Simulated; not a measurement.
```sh
dft run in.yaml --threads 4 --pin off --events-out ev --progress --plain --max-ram 66560MiB --backend cpu
```

```yaml
crystal:
  periodic: [false, false, false]
  atoms:
    - {symbol: H, position_ang: [1.285532, 0.564340, 0.546655]}
    - {symbol: Si, position_ang: [0.752020, 1.625476, 1.411381]}
    - {symbol: Cl, position_ang: [2.150345, 2.140878, 2.789048]}
    - {symbol: Cl, position_ang: [-0.913875, 0.953160, 2.355791]}
    - {symbol: Cl, position_ang: [0.283398, 3.245861, 0.282473]}
basis:
  gaussian: {orbitals: def2-TZVPP}
hamiltonian: {xc: {name: BLYP}, dispersion: d4}
```

Work out the structure from the coordinates.

Formula Cl3HSi. The point group is C3v. Coordination: 1 Si tetrahedral.

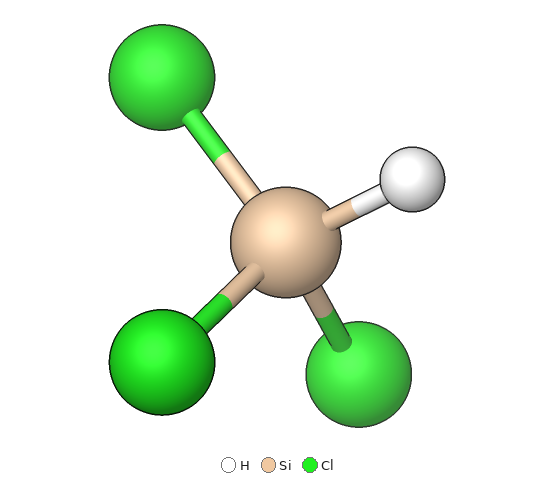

The BLYP-D4/def2-TZVPP run behind this (5 atoms in its input) needed 1 s on 4 threads of AMD EPYC 7R13. The host was shared, and the program was a development build.
